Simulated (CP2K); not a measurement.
# CH4AlFO (SMILES [OH][AlH][CH2]F) at AM1

What is the vertical electron affinity of CH4AlFO at AM1? 

Program for the calculation: CP2K 2026.2.

4 further runs of the same task are left out: 1 that didn't finish, 3 set aside as unsound or not needed.

## 1. The molecule

The species is CH4AlFO (8 atoms), meant as a singlet with charge 0. SMILES: `[OH][AlH][CH2]F`. The shape comes from GFN2-xTB, which is rough for such elements, and wasn't checked as a minimum. This is one conformer, not always the lowest.

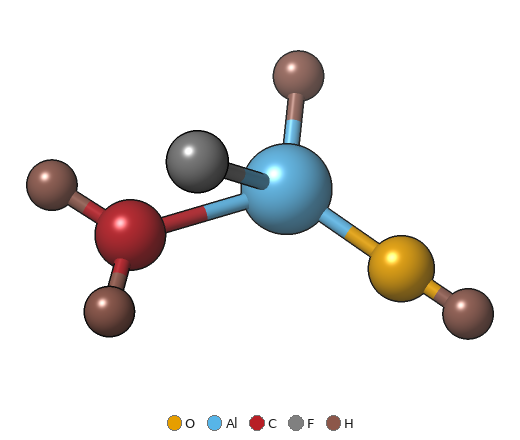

The structure, seen from a chosen angle (oxygen amber, aluminium blue, carbon red, fluorine grey, hydrogen brown).

## 2. Energy and forces at AM1

Contents of qs.inp:

```
&GLOBAL
 PROJECT qs
 RUN_TYPE ENERGY_FORCE
 PRINT_LEVEL MEDIUM
&END

&FORCE_EVAL
 METHOD QS
 &DFT
  &QS
   METHOD AM1
   EPS_DEFAULT 1.0E-10
   &SE
    &COULOMB
     CUTOFF [angstrom] 50
     RC_RANGE [angstrom] 0
    &END
    &EXCHANGE
     CUTOFF [angstrom] 50
     RC_RANGE [angstrom] 0
    &END
   &END
  &END
  &POISSON
   PERIODIC NONE
   POISSON_SOLVER ANALYTIC
  &END
  &SCF
   SCF_GUESS ATOMIC
   EPS_SCF 1.0E-06
   MAX_SCF 80
   ADDED_MOS 2
   &DIAGONALIZATION
    ALGORITHM STANDARD
   &END
   &MIXING
    METHOD DIRECT_P_MIXING
    ALPHA 0.4
   &END
  &END
  &PRINT
   &MOMENTS
    PERIODIC F
    REFERENCE COM
    MAX_MOMENT 1
   &END
   &MO ON
    ENERGIES T
    OCCUPATION_NUMBERS T
    NDIGITS 6
    &EACH
     QS_SCF 0
    &END
    ADD_LAST NUMERIC
   &END
   &HIRSHFELD OFF
   &END
  &END
 &END
 &SUBSYS
  &CELL
   ABC 19.2 19.8 19
   PERIODIC NONE
  &END
  &COORD
   SCALED T
   O    0.44773802   0.56153056   0.45817974
   Al   0.50137865   0.54147399   0.52179658
   C    0.53684323   0.44789975   0.53638605
   F    0.58264896   0.49170631   0.49122868
   H    0.41735104   0.57345177   0.42098395
   H    0.52513229   0.59571944   0.57203395
   H    0.52645677   0.40428056   0.50279342
   H    0.57143854   0.43263106   0.57901605
  &END
 &END
 &PRINT
  &FORCES ON
  &END
 &END
&END
```

On the command line:

```bash
$ OMP_NUM_THREADS=1 cp2k.psmp qs.inp > qs.out
```

The program printed:

```text
CP2K| version string:                                       CP2K version 2026.2
[...]
 GLOBAL| Method name                                                        CP2K
[...]
 GLOBAL| Run type                                                   ENERGY_FORCE
[...]
                             - Atoms:                                          8
[...]
                             - Spherical basis functions:                     20
[...]
 Number of electrons:                                                         24
[...]
     1 P_Mix/Diag. 0.40E+00    0.0     0.73115372       -33.0932528270 -3.31E+01
[...]
    17 DIIS/Diag.  0.54E-07    0.0     0.00000017       -38.1411199578 -2.82E-12
  *** SCF run converged in    17 steps ***
  Core-core repulsion energy [eV]:                           1348.57964462525683
  Core Hamiltonian energy [eV]:                             -1725.92801452951244
  Two-electron integral energy [eV]:                        -1321.04857197402748
  Electronic energy [eV]:                                   -2386.45230051652607
  Total energy [eV]:                                        -1037.87265589126923
  Atomic reference energy [eV]:                              1034.50921942345803
  Heat of formation [kcal/mol]:                               -77.56269369078846
[...]
 SE_DIPOLE| Moment [Debye]          0.50880945       0.54323925       0.59370231
 SE_DIPOLE| Derivative [a.u.]       0.00000000       0.00000000       0.00000000
 ENERGY| Total FORCE_EVAL ( QS ) energy [hartree]            -38.141119957822596
 FORCES| Atomic forces [hartree/bohr]
 FORCES|   Atom     x               y               z               |f|
 FORCES|      1 -1.98631394E-02  8.04470932E-03 -2.44117123E-02   3.24837399E-02
 FORCES|      2  8.36249337E-02 -5.05033534E-02  1.92109026E-02   9.95629299E-02
 FORCES|      3  2.98676643E-02  6.65669185E-02 -4.84256731E-02   8.75687035E-02
 FORCES|      4 -8.24903514E-02  9.97530144E-03  4.20034450E-02   9.31045332E-02
 FORCES|      5  1.15153603E-02 -7.83663942E-03  1.21661285E-02   1.84940835E-02
 FORCES|      6 -9.18438496E-03 -1.60877120E-02 -1.41348867E-02   2.33015542E-02
 FORCES|      7 -1.24598669E-02 -8.40946685E-03 -3.30791980E-03   1.53918728E-02
 FORCES|      8 -1.01021552E-03 -1.74975759E-03  1.68997158E-02   1.70200641E-02
 FORCES| Sum     2.28983499E-16  6.66133815E-16  3.33066907E-16
 FORCES| Total atomic force                                       7.79167034E-16
[...]
```

Wall time 0.99 s (1 thread of Intel Xeon 6975P-C (Granite Rapids), shared host); peak memory 0.18 GiB.

## 3. The doublet anion, same level

Contents of mol.inp:

```
&FORCE_EVAL
  METHOD Quickstep
  &DFT
    CHARGE -1
    MULTIPLICITY 2
    UKS T
    ! Quickstep
    &QS
      METHOD AM1
      EPS_DEFAULT 1.0E-10
      &SE
        &COULOMB
          CUTOFF [angstrom] 50
          RC_RANGE [angstrom] 0
        &END COULOMB
        &EXCHANGE
          CUTOFF [angstrom] 50
          RC_RANGE [angstrom] 0
        &END EXCHANGE
      &END SE
    &END QS
    ! no periodic images
    &POISSON
      PERIODIC NONE
      POISSON_SOLVER ANALYTIC
    &END POISSON
    ! self-consistent field
    &SCF
      SCF_GUESS ATOMIC
      EPS_SCF 1.0E-06
      MAX_SCF 80
      ADDED_MOS 2
      &DIAGONALIZATION
        ALGORITHM STANDARD
      &END DIAGONALIZATION
      &MIXING
        METHOD DIRECT_P_MIXING
        ALPHA 0.4
      &END MIXING
    &END SCF
    &PRINT
      &MOMENTS
        PERIODIC F
        REFERENCE COM
        MAX_MOMENT 1
      &END MOMENTS
      &MO ON
        ENERGIES T
        OCCUPATION_NUMBERS T
        NDIGITS 6
        &EACH
          QS_SCF 0
        &END EACH
        ADD_LAST NUMERIC
      &END MO
      &HIRSHFELD OFF
      &END HIRSHFELD
    &END PRINT
  &END DFT
  &SUBSYS
    ! vacuum box
    &CELL
      ABC [angstrom] 19.2 19.8 19
      PERIODIC NONE
    &END CELL
    &COORD
      SCALED T
      O    0.44773802   0.56153056   0.45817974
      Al   0.50137865   0.54147399   0.52179658
      C    0.53684323   0.44789975   0.53638605
      F    0.58264896   0.49170631   0.49122868
      H    0.41735104   0.57345177   0.42098395
      H    0.52513229   0.59571944   0.57203395
      H    0.52645677   0.40428056   0.50279342
      H    0.57143854   0.43263106   0.57901605
    &END COORD
  &END SUBSYS
  ! extra output
  &PRINT
    &FORCES ON
    &END FORCES
  &END PRINT
&END FORCE_EVAL

&GLOBAL
  PROJECT_NAME mol
  RUN_TYPE ENERGY_FORCE
  PRINT_LEVEL MEDIUM
&END GLOBAL
```

On the command line:

```bash
$ OMP_NUM_THREADS=1 cp2k.psmp mol.inp > mol.out
```

The program printed:

```text
CP2K| version string:                                       CP2K version 2026.2
[...]
 GLOBAL| Method name                                                        CP2K
[...]
 GLOBAL| Run type                                                   ENERGY_FORCE
[...]
                             - Atoms:                                          8
[...]
                             - Spherical basis functions:                     20
[...]
 Number of electrons:                                                         13
[...]
     1 P_Mix/Diag. 0.40E+00    0.0     0.40306941       -33.3957973223 -3.34E+01
[...]
    30 DIIS/Diag.  0.15E-06    0.0     0.00000094       -38.1246141789 -6.89E-12
  *** SCF run converged in    30 steps ***
  Core-core repulsion energy [eV]:                           1348.57964462525683
  Core Hamiltonian energy [eV]:                             -1738.03689769471589
  Two-electron integral energy [eV]:                        -1295.93251547043860
  Electronic energy [eV]:                                   -2386.00315542993530
  Total energy [eV]:                                        -1037.42351080467802
  Atomic reference energy [eV]:                              1034.50921942345803
  Heat of formation [kcal/mol]:                               -67.20516111736626
[...]
 SE_DIPOLE| Moment [Debye]         -2.61616033       1.67156157       1.99597169
 SE_DIPOLE| Derivative [a.u.]       0.00000000       0.00000000       0.00000000
 ENERGY| Total FORCE_EVAL ( QS ) energy [hartree]            -38.124614178883917
 FORCES| Atomic forces [hartree/bohr]
 FORCES|   Atom     x               y               z               |f|
 FORCES|      1 -3.29213959E-02  1.32403029E-02 -3.72303465E-02   5.14317278E-02
 FORCES|      2  6.00738714E-02 -4.82728082E-02  3.14439669E-02   8.32337497E-02
 FORCES|      3  4.46750925E-02  4.86773707E-02 -4.11749516E-02   7.78506709E-02
 FORCES|      4 -8.01470079E-02  4.89679636E-03  4.39492482E-02   9.15371941E-02
 FORCES|      5  8.85332503E-03 -4.35982501E-04 -8.77609130E-04   8.90739258E-03
 FORCES|      6  6.09939991E-03 -4.97109896E-03 -7.00272055E-03   1.05334040E-02
 FORCES|      7 -1.05088314E-02 -8.75728339E-03 -4.44414837E-03   1.43831848E-02
 FORCES|      8  3.87554627E-03 -4.37729696E-03  1.53365611E-02   1.64131257E-02
 FORCES| Sum     1.52655666E-16  1.66533454E-16  6.93889390E-16
 FORCES| Total atomic force                                       7.29739426E-16
[...]
```

Wall time 0.95 s (1 thread of Intel Xeon 6975P-C (Granite Rapids), shared host); peak memory 0.18 GiB.

## 4. Outcome

At AM1:

```
                                                  quantity           value
                             singlet CH4AlFO: total energy    -38.14112 Eh
                            singlet CH4AlFO: dipole moment          0.95 D
                              singlet CH4AlFO: HOMO energy        -9.75 eV
                              singlet CH4AlFO: LUMO energy         0.69 eV
                            singlet CH4AlFO: HOMO–LUMO gap        10.44 eV
singlet CH4AlFO: heat of formation at this unrelaxed shape  -77.6 kcal/mol
                 singlet CH4AlFO: largest force on an atom      5.120 eV/Å
                               doublet anion: total energy    -38.12461 Eh
         doublet anion: HOMO energy (highest over α and β)         0.19 eV
          doublet anion: LUMO energy (lowest over α and β)         7.00 eV
  doublet anion: heat of formation at this unrelaxed shape  -67.2 kcal/mol
                   doublet anion: largest force on an atom      4.707 eV/Å
         vertical electron affinity (to the doublet anion)       -0.449 eV
```

What this shows: The anion lies 0.45 eV (43.3 kJ/mol) above the neutral: the electron isn't bound at this level. The largest force (singlet CH4AlFO) is 5.12 eV/Å: the shape isn't a stationary point for this species at this level. The HOMO (doublet anion) lies at positive energy, 0.19 eV: the electron is unbound at this level or held by a compact basis; values depend on the basis.
